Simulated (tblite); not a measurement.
## Run report: Si2H6O3F, molecular dynamics

- system: Si2H6O3F, multiplicity 2, SMILES O[Si](O)(F)O[SiH3].[H]
- method: GFN2-xTB Langevin dynamics, gas phase (tblite 0.8.0)

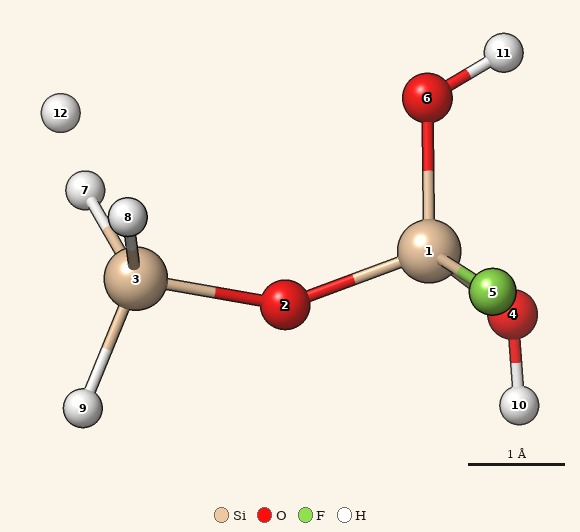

The structure as given in the input (ball-and-stick view, seen at a tilt; atoms are numbered from 1 in the order of the input). Bond lengths as drawn: F–Si 1.61 Å, H–O 0.95 Å, H–Si 1.46 to 1.55 Å and O–Si 1.60 to 1.63 Å.

**Summary**

| quantity | value |
| --- | --- |
| outcome | finished |
| mean temperature over the second half | 484 K |
| trajectory | 14 frames kept, 975 fs |
| hardware | 1 CPU thread, shared host |
| wall time | 13 s |
| peak memory | 0.19 GiB |

**Input file**
```
{"job": {"kind": "md", "xc": "GFN2-xTB", "basis": "xTB", "temperature": 500.0, "steps": 2000}, "charge": 0, "multiplicity": 2, "parts": [{"atoms": "0-10", "charge": 0, "multiplicity": 1}, {"atoms": "11-11", "charge": 0, "multiplicity": 2}]}
Si     0.938756    -0.013860     0.662898
O     -0.599073    -0.203822     0.255627
Si    -1.821857     0.220337    -0.731079
O      1.567155    -1.334308     1.335589
F      0.955820     1.163970     1.758783
O      1.789452     0.431213    -0.620403
H     -1.525815    -0.526693    -2.060025
H     -1.841253     1.669418    -0.908727
H     -2.976981    -0.307992    -0.009433
H      1.144443    -1.738552     2.088081
H      2.741800     0.399956    -0.599243
H     -1.075429    -1.268332    -3.135549
```

The first line tells a small driver script what to run in tblite; the rest is the geometry in Å.

Launch command:
```bash
OMP_NUM_THREADS=1 python <driver script> task.json out
```

**Output**
```
t/fs     T/K      E/eV
    0.0   512.9   -642.69353
   75.0   406.4   -642.34774
  150.0   486.9   -642.35300
  225.0   523.7   -642.40075
  300.0   428.6   -642.21715
  375.0   443.7   -642.06198
  450.0   508.6   -642.08712
  525.0   752.3   -642.26928
  600.0   531.5   -642.16255
  675.0   412.6   -641.91998
  750.0   391.8   -642.37446
  825.0   353.9   -642.28524
  900.0   447.7   -642.44171
  975.0   500.8   -642.03455
```

**Trajectory as extended XYZ (Å, eV, eV/Å), 14 frames, from step=0 to step=1950**
```
12
Properties=species:S:1:pos:R:3:forces:R:3 step=0 time_fs=0.0 energy=-642.69353 temperature=512.9
Si    0.9973    0.1119    0.8265   -0.0010   0.0000  -0.0010
O    -0.5405   -0.0781    0.4193    0.0000   0.0000  -0.0020
Si   -1.7633    0.3461   -0.5675    0.0000  -0.0060   0.0010
O     1.6257   -1.2086    1.4992   -0.0030  -0.0010   0.0050
F     1.0144    1.2897    1.9224    0.0000  -0.0020  -0.0010
O     1.8480    0.5569   -0.4568   -0.0030   0.0030   0.0010
H    -1.4672   -0.4010   -1.8964    0.0000   0.0010   0.0040
H    -1.7827    1.7951   -0.7451   -0.0010   0.0020  -0.0010
H    -2.9184   -0.1823    0.1542    0.0050   0.0020  -0.0020
H     1.2030   -1.6128    2.2517    0.0020   0.0020  -0.0050
H     2.8004    0.5257   -0.4356    0.0030  -0.0020  -0.0010
H    -1.0168   -1.1426   -2.9719   -0.0010   0.0010   0.0010
12
Properties=species:S:1:pos:R:3:forces:R:3 step=150 time_fs=75.0 energy=-642.34774 temperature=406.4
Si    0.9163    0.2135    0.8779   -0.6350  -2.2290  -0.8580
O    -0.5809    0.0022    0.3082   -0.0370  -0.0250   0.2910
Si   -1.9736    0.1658   -0.5923    1.4130  -0.6610   0.2380
O     1.4654   -1.1702    1.5818   -0.1130   0.8310  -0.1720
F     0.9345    1.4872    1.7957   -0.0310   0.7260   0.8780
O     1.8596    0.4837   -0.3848    1.1930   0.1940  -0.2240
H    -1.4860   -2.3739   -2.8084    0.6650  -0.7620  -1.7330
H    -1.6185    1.3359   -1.3064   -0.2230   0.7400  -0.5190
H    -3.0776   -0.0282    0.2916   -0.3800   0.0640   0.4170
H     1.0311   -1.7256    2.2245   -0.1430   0.3420  -0.1110
H     2.8323    0.5015   -0.3130   -1.0350  -0.0540   0.0080
H    -1.2001   -2.7437   -3.5712   -0.6740   0.8330   1.7840
12
Properties=species:S:1:pos:R:3:forces:R:3 step=300 time_fs=150.0 energy=-642.35300 temperature=486.9
Si    0.8418    0.4438    0.7560    0.3800  -0.3400   0.5840
O    -0.5131    0.0821    0.0200   -0.9740   0.2970  -0.9530
Si   -2.0073    0.2045   -0.6886    0.1550  -0.4610   0.7030
O     1.2138   -0.8764    1.6488    0.1130   0.7130  -0.4440
F     0.6500    1.5895    1.8315   -0.1660   0.4610   0.3110
O     1.9866    0.9283   -0.2705   -0.0270  -0.1320  -0.0960
H    -1.6910   -4.7264   -2.5439   -0.1530   1.0580  -0.1820
H    -2.2168    0.9657   -1.9006    0.3140   0.2350  -0.0170
H    -2.8876    0.4874    0.4433    0.0790   0.0450  -0.1820
H     0.9790   -1.6112    1.1042    0.0100  -0.9420   0.1830
H     2.8781    0.7073   -0.0172    0.1160   0.1170  -0.0960
H    -1.8091   -3.9195   -2.6769    0.1530  -1.0500   0.1880
12
Properties=species:S:1:pos:R:3:forces:R:3 step=450 time_fs=225.0 energy=-642.40075 temperature=523.7
Si    0.8367    0.2746    0.6559   -0.9960   1.6290   0.8940
O    -0.3864    0.1957   -0.3798   -0.6420  -0.1530  -0.6980
Si   -1.9294    0.5111   -0.8982    0.3630   0.2730   0.2630
O     1.0756   -1.1156    1.4238    0.5770  -0.4420  -1.2410
F     0.1550    1.2797    1.7571    0.5210  -0.4370  -0.1080
O     2.1293    1.0761    0.0928   -0.2070  -0.1940  -0.0900
H    -2.6330   -4.2408   -1.7874    0.5930  -0.4030   0.6770
H    -2.0939    1.9675   -1.0630    0.2250  -0.2380  -0.0690
H    -3.0146    0.0530   -0.0235    0.3250  -0.1830   0.0030
H     1.3552   -1.7840    0.7711   -0.1610   0.2030   0.8920
H     2.0304    1.9921   -0.1871   -0.0080  -0.4610   0.1500
H    -3.0814   -3.9394   -2.2975   -0.5910   0.4070  -0.6740
12
Properties=species:S:1:pos:R:3:forces:R:3 step=600 time_fs=300.0 energy=-642.21715 temperature=428.6
Si    0.8109    0.2540    0.6176   -1.9740   1.3750   0.1720
O    -0.2529    0.0948   -0.6113    1.8860  -1.4140   1.0200
Si   -1.5987    0.7849   -1.0551   -1.7090   1.1430  -0.4690
O     1.3829   -1.0045    1.4069   -0.0640  -0.2940  -0.1860
F    -0.1751    1.0687    1.7107    1.4410  -0.7940  -0.8180
O     1.9638    1.1218   -0.0745    0.7090  -0.5950   0.4360
H    -3.3699   -2.4357   -1.8447   -0.5300  -1.1430  -0.7710
H    -1.4891    2.2173   -0.6773   -0.2160  -0.3510  -0.1860
H    -2.7148    0.0482   -0.4566    0.0730   0.0990  -0.0310
H     1.8242   -1.6902    0.9089   -0.0260   0.0630   0.1100
H     1.9942    2.0529   -0.1646   -0.1370   0.7450  -0.0480
H    -3.6831   -3.1055   -2.2756    0.5460   1.1660   0.7700
12
Properties=species:S:1:pos:R:3:forces:R:3 step=750 time_fs=375.0 energy=-642.06198 temperature=443.7
Si    0.6172    0.3554    0.8021    0.2400   0.1960   1.0240
O    -0.3267   -0.1516   -0.4400    0.1050   0.5620   0.9830
Si   -1.4927    0.6895   -1.2426    0.0400  -0.0110  -0.0870
O     1.4739   -0.9187    1.3712    0.1560   2.7220  -0.0840
F    -0.1628    1.1545    2.0634    0.6820  -1.1520  -1.6450
O     1.7139    1.4413    0.3490    0.1790   0.3870  -2.1480
H    -2.4834   -2.1320   -2.6398   -1.7090   1.0970   0.8610
H    -0.8719    1.9270   -1.6830    0.0190   0.1480  -0.1210
H    -2.6534    0.9114   -0.4007   -0.0380  -0.0750   0.0900
H     1.0321   -1.7046    1.2562   -1.0130  -2.4830  -0.0780
H     1.9187    1.5348   -0.6343   -0.3620  -0.1890   2.0890
H    -3.1524   -1.6405   -2.2805    1.7010  -1.2030  -0.8860
12
Properties=species:S:1:pos:R:3:forces:R:3 step=900 time_fs=450.0 energy=-642.08712 temperature=508.6
Si    0.6528    0.4801    0.8085   -0.3150  -2.8540   2.7810
O    -0.7252    0.4165    0.0154    1.0010  -0.2520   0.5980
Si   -1.6440    0.3961   -1.3107   -0.9610   0.6750   0.7940
O     1.3184   -1.0069    1.2403   -0.8130   0.2730  -0.4880
F     0.1980    0.8399    2.3509   -0.0390   0.5840  -0.8140
O     1.8649    1.2976    0.2464    2.9800   0.8540   0.0640
H    -2.1461   -2.9594   -3.6353   -0.2360  -0.3800  -0.4990
H    -0.8089    0.4857   -2.4315    0.7890  -0.1360  -1.2300
H    -2.2607    1.6733   -0.9566   -0.5340  -0.0390  -0.3480
H     0.8028   -1.6456    1.7617    0.3690   0.7160  -0.5090
H     2.8121    1.1807    0.6256   -2.4790   0.1650  -0.8560
H    -2.4188   -3.4296   -4.2309    0.2370   0.3940   0.5070
12
Properties=species:S:1:pos:R:3:forces:R:3 step=1050 time_fs=525.0 energy=-642.26928 temperature=752.3
Si    1.0479    0.1271    0.8686   -1.6570   0.3930  -1.7800
O    -0.4156    0.0502    0.1193    0.8130   0.3800   0.4710
Si   -1.7194    0.2401   -0.8086   -0.0670  -0.9020   0.2060
O     1.5477   -1.3689    0.8591   -0.0510  -2.3540   1.3730
F     0.7466    0.7178    2.2860   -0.1820   0.4130   1.3720
O     2.0026    1.1005    0.0683    0.7450   0.7050  -0.6720
H    -0.9195   -3.6847   -2.7097   -0.5660   0.1260  -0.0360
H    -1.4691   -0.0376   -2.1874    0.3400  -0.1670  -0.5200
H    -2.4829    1.4208   -0.6677   -0.2920   0.9440   0.3400
H     1.0686   -2.0501    1.4149    0.9030   1.2500  -1.0810
H     2.6782    1.7724    0.2220   -0.5530  -0.6720   0.2850
H    -0.1809   -3.8359   -2.6531    0.5670  -0.1160   0.0420
12
Properties=species:S:1:pos:R:3:forces:R:3 step=1200 time_fs=600.0 energy=-642.16255 temperature=531.5
Si    1.2987   -0.0501    0.8741    0.2030   1.2130   0.9880
O    -0.0468    0.0107    0.0798   -2.4500  -0.3040  -0.6340
Si   -1.6529    0.1609   -0.4781    2.2820  -1.9140  -0.0020
O     1.9006   -1.4626    1.3099    0.1570  -0.1930  -0.1150
F     1.0943    0.5635    2.3417   -0.1480   0.1090   0.2140
O     2.1142    1.0535    0.0483    1.6860   0.4990  -0.4810
H     1.3941   -4.5310   -1.4698    0.3570   0.3330  -0.5350
H    -1.3787   -0.7047   -1.6681   -0.5410   0.1540   0.3700
H    -1.7294    1.5111   -0.8101   -0.3120   1.5710  -0.2040
H     2.1884   -2.0029    0.5956    0.2480  -0.6510  -0.3150
H     3.0513    1.3294    0.1137   -1.1250  -0.4950   0.1720
H     1.7924   -4.1675   -2.0719   -0.3570  -0.3230   0.5420
12
Properties=species:S:1:pos:R:3:forces:R:3 step=1350 time_fs=675.0 energy=-641.91998 temperature=412.6
Si    1.5902   -0.1679    0.8823   -2.4780   1.4740   2.8100
O     0.0174   -0.2125    0.5401    0.8780  -0.9270  -0.3620
Si   -1.2660    0.3324   -0.2833   -0.5010  -0.8900   0.7130
O     2.2116   -1.6152    0.9299   -0.5210  -0.7260   0.1050
F     1.3147    0.4944    2.4355    0.6960  -0.8800  -1.3470
O     2.6034    0.8946    0.3061    0.8350   1.8320  -1.9980
H     1.7160   -4.5111   -0.4357    0.3210   0.2790  -0.2680
H    -1.6372   -0.4466   -1.4289    0.0700  -0.2960  -0.3720
H    -0.7278    1.6038   -0.3954    0.0910   2.0420  -0.6340
H     3.1163   -1.6771    0.7072    1.0290  -0.2570  -0.1340
H     2.5008    1.6607   -0.3184   -0.0970  -1.3640   1.2280
H     2.2244   -4.0686   -0.8617   -0.3220  -0.2880   0.2580
12
Properties=species:S:1:pos:R:3:forces:R:3 step=1500 time_fs=750.0 energy=-642.37446 temperature=391.8
Si    1.6067   -0.1445    1.0290   -1.8510  -0.0120   0.2940
O     0.1248   -0.1141    0.3546    0.6300   0.1690   0.3060
Si   -1.2660    0.4796   -0.2448   -0.4720   0.6420   0.7040
O     1.9631   -1.6865    1.1465    1.2710  -0.8970  -0.0680
F     1.3755    0.2367    2.5903    0.1290   0.4830  -0.2190
O     2.6051    0.8800    0.3074    0.3420   0.8130   0.5770
H     1.9254   -4.1469   -0.5373    0.1830   0.0620  -0.6120
H    -1.0688    0.7640   -1.6325    0.2020  -0.0560  -0.6140
H    -1.8362    1.7680    0.3533    0.5370  -0.8420  -0.0620
H     2.8233   -1.9864    1.4940   -0.8530   0.3020  -0.3730
H     2.6817    1.7382    0.7572    0.0660  -0.5660  -0.5190
H     1.7125   -4.2653    0.1764   -0.1850  -0.0980   0.5860
12
Properties=species:S:1:pos:R:3:forces:R:3 step=1650 time_fs=825.0 energy=-642.28524 temperature=353.9
Si    1.4893   -0.2253    1.0093    0.1430   0.5190  -0.1370
O     0.2046   -0.3135    0.0639   -0.5760   0.7250   0.2680
Si   -1.2041    0.4802   -0.2256   -0.5700  -1.0020   0.3620
O     2.0073   -1.7237    0.8139    0.9860  -0.7590   1.8850
F     1.2512    0.4486    2.4967   -0.1680  -0.7950  -0.6870
O     2.5969    0.7775    0.4131    0.2790   0.3910  -0.0040
H     1.6520   -4.3904    1.5916   -0.2920  -0.3970   0.3620
H    -1.0947    1.9267   -0.1542    0.0460   0.0190   0.1670
H    -2.1927   -0.2719    0.6593    0.6150   0.6850  -0.5520
H     2.5319   -2.1367    1.5482   -0.6800   0.6320  -1.2110
H     2.7250    1.6417    0.8031   -0.0310  -0.1390  -0.1210
H     2.0980   -4.0262    1.0955    0.2490   0.1210  -0.3330
12
Properties=species:S:1:pos:R:3:forces:R:3 step=1800 time_fs=900.0 energy=-642.44171 temperature=447.7
Si    1.5131   -0.1506    0.8288    1.2850  -0.5830   1.1010
O     0.1931    0.1094    0.0343   -0.4180  -0.0530  -0.3680
Si   -1.3223    0.4712   -0.3736   -0.5800  -0.2660  -0.3240
O     2.2964   -1.5725    0.7459    0.0470   0.7660  -0.8080
F     1.1396   -0.1091    2.3947   -0.1970   0.2270   0.1950
O     2.4498    1.0854    0.4704    0.6940   0.4880  -0.3020
H     0.7914   -4.8111    2.1231    0.2140  -1.2160  -0.5640
H    -2.1323    0.9982    0.7195    0.1370  -0.0300   0.0300
H    -1.6699   -0.8557   -0.8874   -0.3030   0.1520  -0.0650
H     2.0019   -2.2980    1.2653   -0.2650  -0.4890   0.3220
H     3.3864    1.0800    0.2633   -0.3990  -0.2220   0.2180
H     0.9281   -5.5648    1.7705   -0.2150   1.2280   0.5650
12
Properties=species:S:1:pos:R:3:forces:R:3 step=1950 time_fs=975.0 energy=-642.03455 temperature=500.8
Si    1.4411    0.0956    0.8021    1.7280  -0.9430  -2.4510
O     0.0999   -0.0198   -0.1320    0.5550   1.1480   0.6970
Si   -1.3665    0.7250   -0.3210   -0.4360  -0.9970  -0.3000
O     2.2532   -1.2498    0.2846    0.0520   0.4880   0.2090
F     0.9868   -0.2164    2.2529   -0.6120   0.0850   1.8110
O     2.6339    1.2790    0.8485   -0.3720  -1.3760  -1.4220
H    -0.0319   -4.3266    2.8396   -0.0720   0.6300  -0.9220
H    -1.7992    1.3073    0.9538    0.0480  -0.0790  -0.1680
H    -2.2283   -0.4248   -0.8846    0.7130   0.9050   0.4680
H     2.2519   -2.0891    0.7424   -0.2010   0.3040  -0.0430
H     3.3915    1.0687    0.2229   -1.4780   0.4500   1.2070
H    -0.0880   -3.8570    2.1586    0.0750  -0.6170   0.9150
```

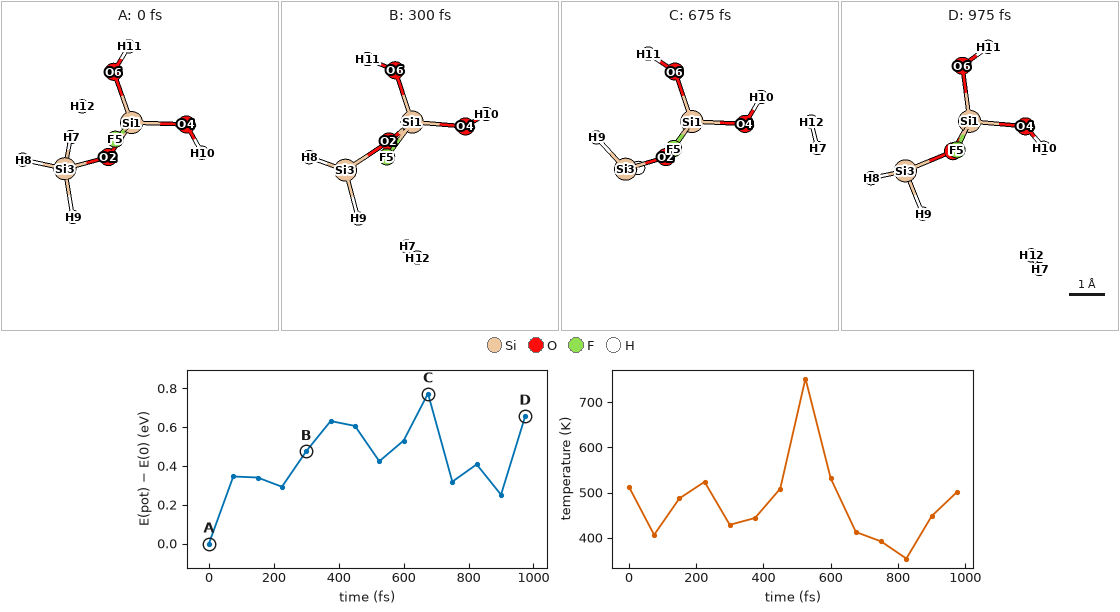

Frames of the molecular dynamics (ball-and-stick, seen at a tilt) above the curves, on which the letters mark them. The trajectory kept here has 14 frames over 975 fs. The temperature starts at 513 K, ranges from 354 to 752 K and averages 484 K over the second half. The potential energy ends 0.659 eV above its first value. After an unweighted best fit of the last frame on the first, the root-mean-square displacement is 2.28 Å.

Hardware: one thread of Arm Neoverse V1. The machine was shared with other jobs.
